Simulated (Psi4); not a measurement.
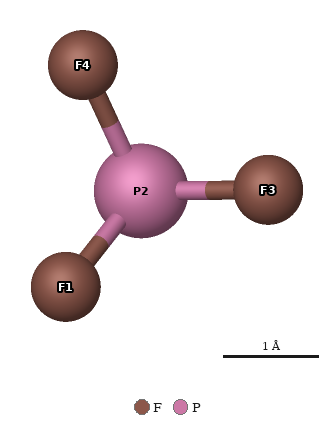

Figure 1. The structure (ball-and-stick view, seen at a tilt; atoms are numbered from 1 in the order of the input). Bond lengths as drawn: F–P 1.57 Å.

Run report: PF₃, single-point calculation

The run: single-point calculation of PF₃. Method and program: M06-HF/aug-pcseg-0, RKS, sfX2C (Psi4 1.11).

The geometry comes from this level: PBE0-D4/def2-TZVP.

Output:
```
Psi4 1.11 release

Relativistic analytic gradients are not implemented yet, re-routing to finite differences.

   => Loading Basis Set <=

    Name: AUG-PCSEG-0
    Role: ORBITAL
    Keyword: BASIS

         ---------------------------------------------------------
                                   SCF
                              RKS Reference
                        1 Threads,   1525 MiB Core
         ---------------------------------------------------------

  ==> Geometry <==

    Molecular point group: c1
    Full point group: C1

    Geometry (in Bohr), charge = 0, multiplicity = 1:

       Center              X                  Y                   Z               Mass
    ------------   -----------------  -----------------  -----------------  -----------------
         F            1.576787480000    -1.253266370000     1.652565500000    18.998403162730
         P           -0.562193520000     0.594507840000     0.741339560000    30.973761998420
         F           -2.006700170000    -1.316194250000    -1.014593960000    18.998403162730
         F            0.992106220000     1.975141750000    -1.379500070000    18.998403162730

  Running in c1 symmetry.

  Rotational constants: A =      0.25610  B =      0.25608  C =      0.15876 [cm^-1]
  Rotational constants: A =   7677.65214  B =   7677.19458  C =   4759.56529 [MHz]
  Nuclear repulsion =  190.762092295132391

  Charge       = 0
  Multiplicity = 1
  Electrons    = 42
  Nalpha       = 21
  Nbeta        = 21

  ==> Algorithm <==

  SCF Algorithm Type is MEM_DF.
  DIIS disabled.
  MOM disabled.
  Fractional occupation disabled.
  Guess Type is SAD.
  Energy threshold   = 1.00e-06
  Density threshold  = 1.00e-06
  Integral threshold = 1.00e-12

  ==> Primary Basis <==

  Basis Set: AUG-PCSEG-0
    Blend: AUG-PCSEG-0
    Number of shells: 30
    Number of basis functions: 56
    Number of Cartesian functions: 56
    Spherical Harmonics?: true
    Max angular momentum: 1

  ==> DFT Potential <==

   => LibXC <=

    Version 7.1.2

   => Composite Functional: M06-HF <=

    Deriv               =              1
    GGA                 =           TRUE
    Meta                =           TRUE

    Exchange Hybrid     =           TRUE
    MP2 Hybrid          =          FALSE

   => Exchange Functionals <=

    1.0000   XC_HYB_MGGA_X_M06_HF

   => Exact (HF) Exchange <=

    1.0000               HF

   => Correlation Functionals <=

    1.0000   XC_MGGA_C_M06_HF

   => LibXC Density Thresholds  <==

    XC_MGGA_C_M06_HF:  1.00E-12
    XC_HYB_MGGA_X_M06_HF:  1.00E-15

   => Molecular Quadrature <=

    Radial Scheme          =       TREUTLER
    Pruning Scheme         =           NONE
    Nuclear Scheme         =       TREUTLER

    Blocking Scheme        =         OCTREE
    BS radius alpha        =              1
    Pruning alpha          =              1
    Radial Points          =             75
    Spherical Points       =            302
    Total Points           =          88463
    Total Blocks           =            707
    Max Points             =            256
    Max Functions          =             55
    Weights Tolerance      =       1.00E-15

   => Loading Basis Set <=

    Name: (AUG-PCSEG-0 AUX)
    Role: JKFIT
    Keyword: DF_BASIS_SCF

   => Loading Basis Set <=

    Name: (AUG-PCSEG-0 AUX)
    Role: DECON
    Keyword: BASIS_RELATIVISTIC

  ==> Integral Setup <==

  DFHelper Memory: AOs need 0.010 GiB; user supplied 0.820 GiB.
  SCF_SUBTYPE=INCORE selected. In-core MEM_DF algorithm will be used.
  Using in-core AOs.

  ==> MemDFJK: Density-Fitted J/K Matrices <==

    J tasked:                   Yes
    K tasked:                   Yes
    wK tasked:                   No
    Memory [MiB]:               840
    Algorithm:                 Core
    Schwarz Cutoff:           1E-12
    Mask sparsity (%):       1.5306
    Fitting Condition:        1E-10

   => Auxiliary Basis Set <=

  Basis Set: (AUG-PCSEG-0 AUX)
    Blend: DEF2-UNIVERSAL-JKFIT
    Number of shells: 113
    Number of basis functions: 359
    Number of Cartesian functions: 434
    Spherical Harmonics?: true
    Max angular momentum: 4

  Cached 100.0% of DFT collocation blocks in 0.297 [GiB].

 OEINTS: Using relativistic (X2C) overlap, kinetic, and potential integrals.
         ------------------------------------------------------------
         Spin-Free X2C Integrals at the One-Electron Level (SFX2C-1e)
         ------------------------------------------------------------

  ==> X2C Options <==

    Computational Basis: AUG-PCSEG-0
    X2C Basis: (AUG-PCSEG-0 AUX)
    The X2C Hamiltonian will be computed in the X2C Basis

    Comparing only 56 out of 88 elements of H_Dirac

    The 1-norm of |H_X2C - H_Dirac| is: 57.465869386767

    WARNING: The X2C and Dirac Hamiltonians have substatially different eigenvalues!
             This is probably caused by the recontraction of the basis set.

  Minimum eigenvalue in the overlap matrix is 2.4940435645E-03.
  Reciprocal condition number of the overlap matrix is 4.1899857497E-04.
    Using symmetric orthogonalization.

  ==> Pre-Iterations <==

  SCF Guess: Superposition of Atomic Densities via on-the-fly atomic UHF (no occupation information).

   -------------------------
    Irrep   Nso     Nmo
   -------------------------
     A         56      56
   -------------------------
    Total      56      56
   -------------------------

  ==> Iterations <==

                           Total Energy        Delta E     RMS |[F,P]|

   @DF-RKS iter SAD:  -640.39483078737419   -6.40395e+02   0.00000e+00
   @DF-RKS iter   1:  -640.57104459748587   -1.76214e-01   7.22476e-03 ADIIS
   @DF-RKS iter   2:  -640.61420622069784   -4.31616e-02   5.99350e-03 ADIIS
   @DF-RKS iter   3:  -640.63254136594639   -1.83351e-02   3.74582e-03 ADIIS
   @DF-RKS iter   4:  -640.64237229539447   -9.83093e-03   1.33612e-03 ADIIS
   @DF-RKS iter   5:  -640.64279616328804   -4.23868e-04   1.12547e-03 ADIIS
   @DF-RKS iter   6:  -640.64377591339826   -9.79750e-04   1.31002e-04 ADIIS
   @DF-RKS iter   7:  -640.64379001102316   -1.40976e-05   4.47426e-05
   @DF-RKS iter   8:  -640.64379381224319   -3.80122e-06   3.24130e-05
   @DF-RKS iter   9:  -640.64379473655038   -9.24307e-07   2.47485e-05
   @DF-RKS iter  10:  -640.64379502872407   -2.92174e-07   2.09994e-05
   @DF-RKS iter  11:  -640.64379515759538   -1.28871e-07   1.75318e-05
   @DF-RKS iter  12:  -640.64379523231116   -7.47158e-08   1.49881e-05
   @DF-RKS iter  13:  -640.64379528213260   -4.98214e-08   1.26968e-05
   @DF-RKS iter  14:  -640.64379531724023   -3.51076e-08   1.08272e-05
   @DF-RKS iter  15:  -640.64379534243039   -2.51902e-08   9.20191e-06
   @DF-RKS iter  16:  -640.64379536062756   -1.81972e-08   7.83667e-06
   @DF-RKS iter  17:  -640.64379537379011   -1.31625e-08   6.66648e-06
   @DF-RKS iter  18:  -640.64379538332241   -9.53230e-09   5.67470e-06
   @DF-RKS iter  19:  -640.64379539022480   -6.90238e-09   4.82874e-06
   @DF-RKS iter  20:  -640.64379539522440   -4.99961e-09   4.10971e-06
   @DF-RKS iter  21:  -640.64379539884442   -3.62002e-09   3.49738e-06
   @DF-RKS iter  22:  -640.64379540146751   -2.62310e-09   2.97644e-06
   @DF-RKS iter  23:  -640.64379540336574   -1.89823e-09   2.53303e-06
   @DF-RKS iter  24:  -640.64379540474226   -1.37652e-09   2.15570e-06
   @DF-RKS iter  25:  -640.64379540573805   -9.95783e-10   1.83458e-06
   @DF-RKS iter  26:  -640.64379540645996   -7.21911e-10   1.56129e-06
   @DF-RKS iter  27:  -640.64379540698235   -5.22391e-10   1.32871e-06
   @DF-RKS iter  28:  -640.64379540736127   -3.78918e-10   1.13078e-06
   @DF-RKS iter  29:  -640.64379540763491   -2.73644e-10   9.62334e-07
  Energy and wave function converged.

  ==> Post-Iterations <==

   Electrons on quadrature grid:
      Ntotal   =   42.0000054845 ; deviation = 5.484e-06

    Orbital Energies [Eh]
    ---------------------

    Doubly Occupied:

       1A    -79.625973     2A    -26.033986     3A    -26.033855
       4A    -26.033791     5A     -7.325672     6A     -5.514247
       7A     -5.514245     8A     -5.511083     9A     -1.651746
      10A     -1.580920    11A     -1.580836    12A     -0.942988
      13A     -0.818893    14A     -0.818884    15A     -0.813842
      16A     -0.760166    17A     -0.760147    18A     -0.720766
      19A     -0.720672    20A     -0.715606    21A     -0.518679

    Virtual:

      22A      0.001347    23A      0.001355    24A      0.023048
      25A      0.034636    26A      0.106564    27A      0.106595
      28A      0.195654    29A      0.276598    30A      0.278463
      31A      0.278530    32A      0.282062    33A      0.282071
      34A      0.293628    35A      0.347892    36A      0.347958
      37A      0.378405    38A      0.384389    39A      0.448221
      40A      0.448292    41A      0.536143    42A      0.821005
      43A      0.821194    44A      1.012975    45A      1.820477
      46A      1.820974    47A      1.933729    48A      2.037761
      49A      2.038209    50A      2.118056    51A      2.138798
      52A      2.139073    53A      2.164850    54A      2.185894
      55A      2.186102    56A      2.551315

    Final Occupation by Irrep:
              A
    DOCC [    21 ]
    NA   [    21 ]
    NB   [    21 ]

  @DF-RKS Final Energy:  -640.64379540763491

   => Energetics <=

    Nuclear Repulsion Energy =            190.7620922951323905
    One-Electron Energy =               -1265.0474942960913722
    Two-Electron Energy =                 435.4980353887747810
    DFT Exchange-Correlation Energy =      -1.8564287954505798
    Empirical Dispersion Energy =           0.0000000000000000
    VV10 Nonlocal Energy =                  0.0000000000000000
    Total Energy =                       -640.6437954076349115

Computation Completed

Properties will be evaluated at   0.000000,   0.000000,   0.000000 [a0]

Properties computed using the SCF density matrix

 Multipole Moments:

 ------------------------------------------------------------------------------------
     Multipole            Electronic (a.u.)      Nuclear  (a.u.)        Total (a.u.)
 ------------------------------------------------------------------------------------

 L = 1.  Multiply by 2.5417464519 to convert [e a0] to [Debye]
 Dipole X            :          2.8547990           -3.3731610           -0.5183620
 Dipole Y            :         -3.0206957            3.5687478            0.5480521
 Dipole Z            :         -3.7622372            4.4463366            0.6840994
 Magnitude           :                                                    1.0183576

 ------------------------------------------------------------------------------------

	total time  =          5 seconds =       0.08 minutes

    Psi4 run time: 0:00:05.68
```

File result.json:
```
{
 "driver": "energy",
 "model": {
  "method": "m06-hf",
  "basis": "aug-pcseg-0"
 },
 "success": true,
 "return_result": -640.6437954076349,
 "properties": {
  "calcinfo_nbasis": 56,
  "calcinfo_nmo": 56,
  "calcinfo_nalpha": 21,
  "calcinfo_nbeta": 21,
  "calcinfo_natom": 4,
  "nuclear_repulsion_energy": 190.7620922951324,
  "return_energy": -640.6437954076349,
  "scf_one_electron_energy": -1265.0474942960914,
  "scf_two_electron_energy": 435.4980353887748,
  "scf_xc_energy": -1.8564287954505798,
  "scf_dipole_moment": [-0.5183620352562635, 0.5480520846673795, 0.6840994024632749],
  "scf_total_energy": -640.6437954076349,
  "scf_iterations": 29
 }
}
```

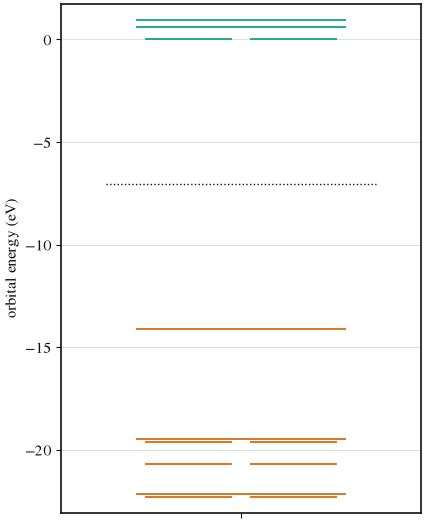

Figure 2. Orbital energies near the frontier; the dotted line parts filled from empty levels, and levels within 0.02 eV of each other stand side by side. Highest filled −14.11 eV, lowest empty 0.04 eV, 14.15 eV apart.

This output came from the following input.

Input (job.json):
```
{
 "schema_name": "qcschema_input",
 "schema_version": 1,
 "molecule": {
  "schema_name": "qcschema_molecule",
  "schema_version": 2,
  "symbols": ["F", "P", "F", "F"],
  "geometry": [1.57678748, -1.25326637, 1.6525655, -0.56219352, 0.59450784, 0.74133956, -2.00670017, -1.31619425, -1.01459396, 0.99210622, 1.97514175, -1.37950007],
  "molecular_charge": 0,
  "molecular_multiplicity": 1,
  "fix_com": true,
  "fix_orientation": true
 },
 "driver": "energy",
 "model": {
  "method": "m06-hf",
  "basis": "aug-pcseg-0"
 },
 "keywords": {
  "scf_type": "mem_df",
  "diis": false,
  "maxiter": 60,
  "relativistic": "x2c"
 }
}
```

Launch command:
```bash
psi4 --qcschema job.json -n 1 --memory 1600MB
```

Results in brief:

- outcome: converged
- total energy: −640.643795 hartree
- basis functions: 56
- HOMO: −14.11 eV
- LUMO: 0.04 eV
- dipole moment: 2.59 D
- hardware: 1 thread of Intel Xeon (Granite Rapids), 64 GiB of memory available, shared host
- wall time: 6.6 s
- peak memory: 0.51 GiB

Settings chosen away from the usual ones: diis set to false.
